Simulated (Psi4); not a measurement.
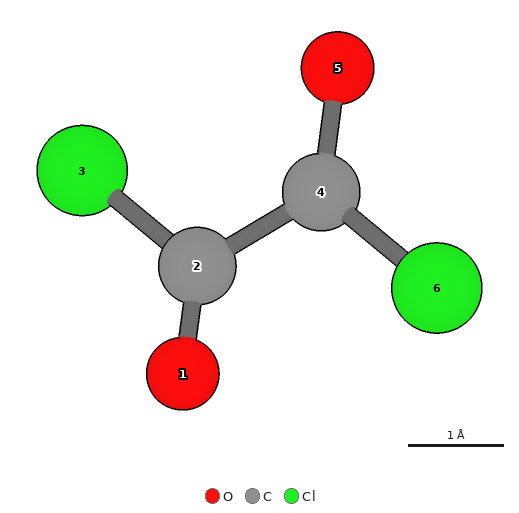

*The input geometry (ball-and-stick view, seen at a tilt; atoms are numbered from 1 in the order of the input).*

Bond lengths as drawn: C–C 1.55 Å, C–Cl 1.74 Å and C–O 1.18 to 1.35 Å.

## Run report: C2Cl2O2, single-point calculation

The run: single-point calculation of C2Cl2O2 (oxalyl chloride). Method and program: MP3/cc-pVDZ, RHF (Psi4 1.11).

A bond length was changed on purpose from its optimised value.

**Log**
```
=> Loading Basis Set <=

    Name: CC-PVDZ
    Role: ORBITAL
    Keyword: BASIS

         ---------------------------------------------------------
                                   SCF
                              RHF Reference
                        1 Threads,   2098 MiB Core
         ---------------------------------------------------------

  ==> Geometry <==

    Molecular point group: c1
    Full point group: C1

    Geometry (in Angstrom), charge = 0, multiplicity = 1:

       Center              X                  Y                   Z               Mass
    ------------   -----------------  -----------------  -----------------  -----------------
         O           -0.671737742227     0.066320235628    -1.621989619280    15.994914619570
         C           -0.370887742227    -0.386539764372    -0.577349619280    12.000000000000
         CL          -0.696027742227    -2.025019764372    -0.095579619280    34.968852682000
         C            0.363612257773     0.402450235628     0.535720380720    12.000000000000
         O            0.719468257773    -0.121523764372     1.732777380720    15.994914619570
         CL           0.676692257773     2.044810235628     0.059190380720    34.968852682000

  Running in c1 symmetry.

  Rotational constants: A =      0.15138  B =      0.05078  C =      0.03803 [cm^-1]
  Rotational constants: A =   4538.26342  B =   1522.33503  C =   1139.96380 [MHz]
  Nuclear repulsion =  322.366801764466970

  Charge       = 0
  Multiplicity = 1
  Electrons    = 62
  Nalpha       = 31
  Nbeta        = 31

  ==> Algorithm <==

  SCF Algorithm Type is PK.
  DIIS enabled.
  MOM disabled.
  Fractional occupation disabled.
  Guess Type is SAD.
  Energy threshold   = 1.00e-09
  Density threshold  = 1.00e-08
  Integral threshold = 1.00e-12

  ==> Primary Basis <==

  Basis Set: CC-PVDZ
    Blend: CC-PVDZ
    Number of shells: 40
    Number of basis functions: 92
    Number of Cartesian functions: 98
    Spherical Harmonics?: true
    Max angular momentum: 2

  ==> Integral Setup <==

  Using in-core PK algorithm.
   Calculation information:
      Number of atoms:                   6
      Number of AO shells:              40
      Number of primitives:            188
      Number of atomic orbitals:        98
      Number of basis functions:        92

      Integral cutoff                 1.00e-12
      Number of threads:                 1

  Performing in-core PK
  Using 18305562 doubles for integral storage.
  We computed 308220 shell quartets total.
  Whereas there are 336610 unique shell quartets.

  ==> DiskJK: Disk-Based J/K Matrices <==

    J tasked:                  Yes
    K tasked:                  Yes
    wK tasked:                  No
    Memory [MiB]:             1573
    Schwarz Cutoff:          1E-12

  Minimum eigenvalue in the overlap matrix is 4.6681436969E-03.
  Reciprocal condition number of the overlap matrix is 1.1641759285E-03.
    Using symmetric orthogonalization.

  ==> Pre-Iterations <==

  SCF Guess: Superposition of Atomic Densities via on-the-fly atomic UHF (no occupation information).

   -------------------------
    Irrep   Nso     Nmo
   -------------------------
     A         92      92
   -------------------------
    Total      92      92
   -------------------------

  ==> Iterations <==

                        Total Energy        Delta E     RMS |[F,P]|

   @RHF iter SAD: -1143.45554848969618   -1.14346e+03   0.00000e+00
   @RHF iter   1: -1144.18432522578155   -7.28777e-01   7.62097e-03 DIIS/ADIIS
   @RHF iter   2: -1144.17762255918865    6.70267e-03   8.48379e-03 DIIS/ADIIS
   @RHF iter   3: -1144.40991286272333   -2.32290e-01   6.52584e-04 DIIS/ADIIS
   @RHF iter   4: -1144.41333781221601   -3.42495e-03   4.43894e-04 DIIS/ADIIS
   @RHF iter   5: -1144.41459465793832   -1.25685e-03   1.42719e-04 DIIS/ADIIS
   @RHF iter   6: -1144.41493317452387   -3.38517e-04   5.17815e-05 DIIS
   @RHF iter   7: -1144.41497618550284   -4.30110e-05   2.00409e-05 DIIS
   @RHF iter   8: -1144.41498099007936   -4.80458e-06   8.64592e-06 DIIS
   @RHF iter   9: -1144.41498205674975   -1.06667e-06   3.23136e-06 DIIS
   @RHF iter  10: -1144.41498220523567   -1.48486e-07   1.22998e-06 DIIS
   @RHF iter  11: -1144.41498222867426   -2.34386e-08   4.96848e-07 DIIS
   @RHF iter  12: -1144.41498223262147   -3.94721e-09   1.45938e-07 DIIS
   @RHF iter  13: -1144.41498223291865   -2.97177e-10   4.27739e-08 DIIS
   @RHF iter  14: -1144.41498223293797   -1.93268e-11   1.46757e-08 DIIS
   @RHF iter  15: -1144.41498223294116   -3.18323e-12   7.00969e-09 DIIS
  Energy and wave function converged.

  ==> Post-Iterations <==

    Orbital Energies [Eh]
    ---------------------

    Doubly Occupied:

       1A   -104.897583     2A   -104.879494     3A    -20.649527
       4A    -20.642254     5A    -11.472216     6A    -11.461972
       7A    -10.624477     8A    -10.607532     9A     -8.091964
      10A     -8.088390    11A     -8.087971    12A     -8.075011
      13A     -8.071426    14A     -8.071074    15A     -1.505497
      16A     -1.384096    17A     -1.191236    18A     -1.178922
      19A     -0.963010    20A     -0.784334    21A     -0.725754
      22A     -0.717332    23A     -0.655875    24A     -0.649472
      25A     -0.569952    26A     -0.550902    27A     -0.516914
      28A     -0.498807    29A     -0.494788    30A     -0.481296
      31A     -0.477552

    Virtual:

      32A     -0.003247    33A      0.143908    34A      0.171406
      35A      0.216632    36A      0.322215    37A      0.403363
      38A      0.409094    39A      0.581868    40A      0.614788
      41A      0.636866    42A      0.649255    43A      0.676600
      44A      0.694171    45A      0.698125    46A      0.721307
      47A      0.723246    48A      0.738841    49A      0.750388
      50A      0.792898    51A      0.852396    52A      0.875372
      53A      0.887127    54A      0.889603    55A      0.933377
      56A      0.942687    57A      0.964040    58A      0.975508
      59A      1.008977    60A      1.071806    61A      1.140777
      62A      1.208973    63A      1.220976    64A      1.225773
      65A      1.260944    66A      1.284067    67A      1.301737
      68A      1.320602    69A      1.380087    70A      1.442497
      71A      1.454938    72A      1.497672    73A      1.639758
      74A      1.724903    75A      1.797607    76A      1.848830
      77A      1.904134    78A      2.071821    79A      2.148277
      80A      2.171685    81A      2.288583    82A      2.589122
      83A      2.937619    84A      2.966516    85A      2.969211
      86A      2.990712    87A      3.245773    88A      3.390477
      89A      3.405485    90A      3.537709    91A      3.660809
      92A      3.816007

    Final Occupation by Irrep:
              A
    DOCC [    31 ]
    NA   [    31 ]
    NB   [    31 ]

  @RHF Final Energy: -1144.41498223294116

   => Energetics <=

    Nuclear Repulsion Energy =            322.3668017644669703
    One-Electron Energy =               -2219.4303094741562745
    Two-Electron Energy =                 752.6485254767480910
    Total Energy =                      -1144.4149822329411563

Computation Completed

Properties will be evaluated at   0.000000,   0.000000,   0.000000 [a0]

Properties computed using the SCF density matrix

 Multipole Moments:

 ------------------------------------------------------------------------------------
     Multipole            Electronic (a.u.)      Nuclear  (a.u.)        Total (a.u.)
 ------------------------------------------------------------------------------------

 L = 1.  Multiply by 2.5417464519 to convert [e a0] to [Debye]
 Dipole X            :         -0.0911847            0.0179297           -0.0732550
 Dipole Y            :          0.2077161           -0.0183821            0.1893340
 Dipole Z            :         -0.3286576            0.0338442           -0.2948134
 Magnitude           :                                                    0.3579505

 ------------------------------------------------------------------------------------

	total time  =          7 seconds =       0.12 minutes
 MINTS: Wrapper to libmints.

   Calculation information:
      Number of threads:                 1
      Number of atoms:                   6
      Number of AO shells:              40
      Number of SO shells:              40
      Number of primitives:            188
      Number of atomic orbitals:        98
      Number of basis functions:        92

      Number of irreps:                  1
      Integral cutoff                 1.00e-12
      Number of functions per irrep: [  92 ]

 OEINTS: Overlap, kinetic, potential, dipole, and quadrupole integrals
         stored in file 35.

      Computing two-electron integrals...done
      Computed 8234898 non-zero two-electron integrals.
        Stored in file 33.

  Module OCC Options:
  ----------------------------------------------------------------------------
  ACTIVE                        => (empty)
  BASIS_RELATIVISTIC            => (empty)
  BENCH                         => (empty)
  CACHELEVEL                    => (empty)
  CCL_ENERGY                    => (empty)
  CC_MAXITER                    => (empty)
  CC_TYPE                       => (empty)
  CEPA_OS_SCALE                 => (empty)
  CEPA_SOS_SCALE                => (empty)
  CEPA_SS_SCALE                 => (empty)
  CEPA_TYPE                     => (empty)
  CI_TYPE                       => (empty)
  CUBEPROP_BASIS_FUNCTIONS      => (empty)
  CUBEPROP_FILEPATH             => (empty)
  CUBEPROP_ISOCONTOUR_THRESHOLD => (empty)
  CUBEPROP_ORBITALS             => (empty)
  CUBEPROP_TASKS                => (empty)
  CUBIC_BASIS_TOLERANCE         => (empty)
  CUBIC_BLOCK_MAX_POINTS        => (empty)
  CUBIC_GRID_OVERAGE            => (empty)
  CUBIC_GRID_SPACING            => (empty)
  CUTOFF                        => (empty)
  DDX                           => (empty)
  DEBUG                         => (empty)
  DERTYPE                       => (empty)
  DF_BASIS_CC                   => (empty)
  DIE_IF_NOT_CONVERGED          => (empty)
  DIIS_MAX_VECS                 => (empty)
  DIIS_MIN_VECS                 => (empty)
  DKH_ORDER                     => (empty)
  DOCC                          => (empty)
  DO_DIIS                       => (empty)
  DO_LEVEL_SHIFT                => (empty)
  DO_SCS                        => (empty)
  DO_SOS                        => (empty)
  E3_SCALE                      => (empty)
  EA_POLES                      => (empty)
  EKT_EA                        => (empty)
  EKT_IP                        => (empty)
  EP_EA_POLES                   => (empty)
  EP_IP_POLES                   => (empty)
  EP_MAXITER                    => (empty)
  EXTERNAL_POTENTIAL_SYMMETRY   => (empty)
  E_CONVERGENCE                 => 1e-09           !
  FREEZE_CORE                   => (empty)
  FREEZE_CORE_POLICY            => (empty)
  FROZEN_DOCC                   => (empty)
  FROZEN_UOCC                   => (empty)
  INTEGRAL_PACKAGE              => (empty)
  IP_POLES                      => (empty)
  LEVEL_SHIFT                   => (empty)
  LITERAL_CFOUR                 => (empty)
  LS_THC_BASIS_TOLERANCE        => (empty)
  LS_THC_DF                     => (empty)
  LS_THC_PRUNING_SCHEME         => (empty)
  LS_THC_RADIAL_POINTS          => (empty)
  LS_THC_SPHERICAL_POINTS       => (empty)
  LS_THC_S_EPSILON              => (empty)
  LS_THC_WEIGHTS_TOLERANCE      => (empty)
  MAT_NUM_COLUMN_PRINT          => (empty)
  MAX_MOGRAD_CONVERGENCE        => (empty)
  MAX_RADIAL_MOMENT             => (empty)
  MBIS_D_CONVERGENCE            => (empty)
  MBIS_MAXITER                  => (empty)
  MBIS_PRUNING_SCHEME           => (empty)
  MBIS_RADIAL_POINTS            => (empty)
  MBIS_SPHERICAL_POINTS         => (empty)
  MOGRAD_DAMPING                => (empty)
  MOLDEN_WITH_VIRTUAL           => (empty)
  MO_MAXITER                    => (empty)
  MO_READ                       => (empty)
  MO_STEP_MAX                   => (empty)
  MO_WRITE                      => (empty)
  MP2_OS_SCALE                  => (empty)
  MP2_SOS_SCALE                 => (empty)
  MP2_SOS_SCALE2                => (empty)
  MP2_SS_SCALE                  => (empty)
  MP2_TYPE                      => (empty)
  MP_TYPE                       => CONV            !
  NAT_ORBS                      => (empty)
  NUM_FROZEN_DOCC               => 14              !
  NUM_FROZEN_UOCC               => (empty)
  NUM_GPUS                      => (empty)
  OCC_ORBS_PRINT                => (empty)
  OEPROP                        => (empty)
  OPT_METHOD                    => (empty)
  ORBITAL_OPTIMIZER_PACKAGE     => (empty)
  ORB_OPT                       => FALSE           !
  ORB_RESP_SOLVER               => (empty)
  ORTH_TYPE                     => (empty)
  OS_SCALE                      => (empty)
  PARENT_SYMMETRY               => (empty)
  PCG_BETA_TYPE                 => (empty)
  PCG_CONVERGENCE               => (empty)
  PCG_MAXITER                   => (empty)
  PCM                           => (empty)
  PE                            => (empty)
  PRINT                         => (empty)
  PRINT_NOONS                   => (empty)
  PROPERTIES                    => (empty)
  PROPERTIES_ORIGIN             => (empty)
  PUREAM                        => TRUE            !
  QC_MODULE                     => (empty)
  RAS1                          => (empty)
  RAS2                          => (empty)
  RAS3                          => (empty)
  RAS4                          => (empty)
  RELATIVISTIC                  => (empty)
  RELAXED                       => (empty)
  REMP_A                        => (empty)
  RESTRICTED_DOCC               => (empty)
  RESTRICTED_UOCC               => (empty)
  RMS_MOGRAD_CONVERGENCE        => (empty)
  R_CONVERGENCE                 => (empty)
  SCF_TYPE                      => PK              !
  SCREENING                     => (empty)
  SCS_TYPE                      => (empty)
  SOCC                          => (empty)
  SOS_TYPE                      => (empty)
  SPIN_SCALE_TYPE               => NONE            !
  SS_SCALE                      => (empty)
  SYMMETRIZE                    => (empty)
  TPDM_ABCD_TYPE                => (empty)
  WFN                           => (empty)
  WFN_TYPE                      => OMP3            !
  WRITER_FILE_LABEL             => (empty)
  ZORA_BASIS_TOLERANCE          => (empty)
  ZORA_NR_DEBUG                 => (empty)
  ZORA_PRUNING_SCHEME           => (empty)
  ZORA_RADIAL_POINTS            => (empty)
  ZORA_SPHERICAL_POINTS         => (empty)

 ==============================================================================
 ==============================================================================
 ==============================================================================

                             MP3

 ==============================================================================
 ==============================================================================
 ==============================================================================

	MO spaces per irreps...

	IRREP   FC    OCC   VIR  FV
	==============================
	   A    14    17    61    0
	==============================

	Computing MP2 energy using SCF MOs (Canonical MP2)...
	==============================================================================
	Nuclear Repulsion Energy (a.u.)    :   322.36680176446697
	SCF Energy (a.u.)                  : -1144.41498223294116
	REF Energy (a.u.)                  : -1144.41498223294116
	Alpha-Alpha Contribution (a.u.)    :    -0.12732407492115
	Alpha-Beta Contribution (a.u.)     :    -0.65874761059953
	Beta-Beta Contribution (a.u.)      :    -0.12732407492115
	Scaled_SS Correlation Energy (a.u.):    -0.08488271661410
	Scaled_OS Correlation Energy (a.u.):    -0.79049713271943
	SCS-MP2 Total Energy (a.u.)        : -1145.29036208227467
	SOS-MP2 Total Energy (a.u.)        : -1145.27135412672055
	SCSN-MP2 Total Energy (a.u.)       : -1144.86316297666349
	SCS-MP2-VDW Total Energy (a.u.)    : -1145.38550324942958
	SOS-PI-MP2 Total Energy (a.u.)     : -1145.33722888778038
	MP2 Correlation Energy (a.u.)      :    -0.91339576044183
	MP2 Total Energy (a.u.)            : -1145.32837799338290
	==============================================================================

	Computing MP3 energy using SCF MOs (Canonical MP3)...
	==============================================================================
	Nuclear Repulsion Energy (a.u.)    :   322.36680176446697
	SCF Energy (a.u.)                  : -1144.41498223294116
	REF Energy (a.u.)                  : -1144.41498223294116
	Alpha-Alpha Contribution (a.u.)    :    -0.11295634189873
	Alpha-Beta Contribution (a.u.)     :    -0.68773453343064
	Beta-Beta Contribution (a.u.)      :    -0.11295634189873
	MP2.5 Correlation Energy (a.u.)    :    -0.91352148883493
	MP2.5 Total Energy (a.u.)          : -1145.32850372177609
	SCS-MP3 Total Energy (a.u.)        : -1145.29042494647138
	3rd Order Energy (a.u.)            :    -0.00025145678637
	MP3 Correlation Energy (a.u.)      :    -0.91364721722810
	MP3 Total Energy (a.u.)            : -1145.32862945016927
	==============================================================================

	total time  =          3 seconds =       0.05 minutes
```

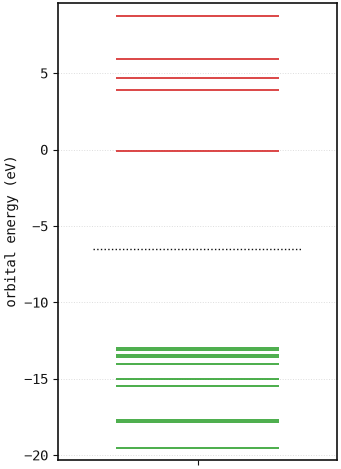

*Orbital energies near the frontier (SCF reference); the dotted line parts filled from empty levels, and levels within 0.02 eV of each other stand side by side.*

Highest filled −12.99 eV, lowest empty −0.09 eV, 12.90 eV apart.

This output came from the following input.

**Input file (calc.py)**
```python
import psi4

psi4.set_memory(2200000000)
psi4.set_num_threads(1)
psi4.core.set_output_file('run.log', False)

m = psi4.geometry("""
0 1
O     -0.713936     0.126524    -1.757567
C     -0.413086    -0.326336    -0.712927
Cl    -0.738226    -1.964816    -0.231157
C      0.321414     0.462654     0.400143
O      0.677270    -0.061320     1.597200
Cl     0.634494     2.105014    -0.076387
symmetry c1
""")

options = {'basis': 'cc-pVDZ', 'puream': True, 'e_convergence': 1e-09, 'd_convergence': 1e-08, 'scf_type': 'pk', 'num_frozen_docc': 14, 'mp_type': 'conv'}
psi4.set_options(options)

e_tot = psi4.energy("mp3", molecule=m)
print(f'total energy {e_tot:.8f} hartree = {e_tot * 27.211386:.5f} eV')
for k, v in sorted(psi4.core.scalar_variables().items()):
    print(f'{k:45s} {v:18.10f}')
```

Run as:
```bash
python calc.py
```

**Summary**

```json
{"quantity": "outcome", "value": "converged"}
{"quantity": "total energy", "value": "−1145.328629 hartree"}
{"quantity": "SCF energy", "value": "−1144.414982 hartree"}
{"quantity": "MP2 energy", "value": "−1145.328378 hartree"}
{"quantity": "correlation energy", "value": "−0.913647 hartree"}
{"quantity": "basis functions", "value": "92"}
{"quantity": "HOMO of the SCF reference", "value": "−12.99 eV"}
{"quantity": "LUMO of the SCF reference", "value": "−0.09 eV"}
{"quantity": "hardware", "value": "1 thread of Intel Xeon (Granite Rapids), 64 GiB of memory available, shared host"}
{"quantity": "wall time", "value": "18 s"}
{"quantity": "peak memory", "value": "0.6 GiB"}
```
